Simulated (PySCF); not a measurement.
**CH₆NO₄PSi (SMILES O=P(O)(O)O[C]N[SiH3]) (triplet): density, localisation and related maps**

```xyz
14

C     0.2242   -1.0491    1.3046
N    -1.0651   -0.9032    0.9142
Si   -1.6575   -1.0945   -0.7432
O     1.1346   -0.0505    1.4965
P     1.5477    0.9971    0.3246
O     2.8791    1.5949    0.4934
O     0.2977    1.9993    0.3126
O     1.2818    0.1728   -1.0379
H    -1.7427   -0.6843    1.6482
H    -0.8140   -2.1150   -1.4225
H    -3.0680   -1.5693   -0.6195
H    -1.6522    0.1779   -1.5205
H     0.5938    2.9001    0.1263
H     2.0342   -0.3909   -1.2623
```

Geometry: PBE0-D3(BJ)/def2-SVP.

Method: UKS B3LYP, IGLO-III on C N O P Si, pcH-1 on H, non-relativistic, mean-field spin-orbit, GIAO (PySCF).

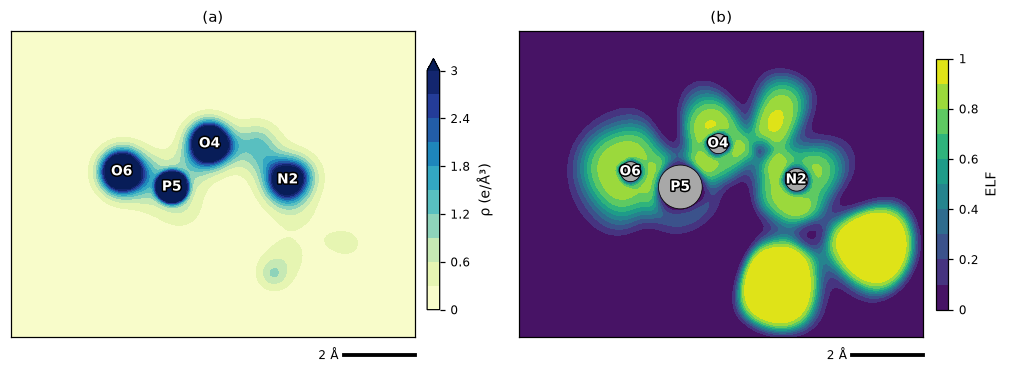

Figure 1. (a) total electron density; (b) electron localisation function on the plane of atoms O4, P5 and O6. Grey discs cover the atomic cores in the ELF map.

What do the fields say about this system?

- The section cuts through N, O and P sites.
- P–O (1.47 Å): ρ is about 2 e/Å³ halfway; the ELF peaks at about 0.80 between the atoms; a short, strongly polar bond.
- P–O (1.63 Å): the density is about 1.4 e/Å³ at the midpoint; the ELF peaks at about 0.85 between the atoms: a shared but strongly polarised pair.
- The ELF also peaks beside O6, O4 and C1, away from the bonds: non-bonding electrons, paired or unpaired.

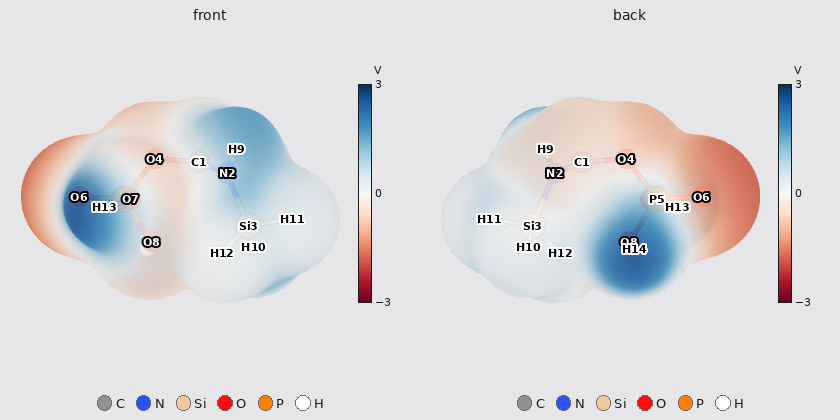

Figure 2. The electrostatic potential painted on the density surface at 0.001 e/bohr³, seen from the front and from behind; the colour scale runs from red (negative) to blue (positive).

Where is the surface potential most negative and most positive?

The most negative region (about −1.6 V) lies over O6, the most positive (about +2.5 V) over H13 and H14. O6 is a likely acceptor of a hydrogen bond.

Run time: the PySCF run behind this (14 atoms in its input) needed 5.6 min (wall time) on one thread of Arm Neoverse N1, with a peak memory of 1.4 GiB. The host was shared with other jobs, which can slow a run.
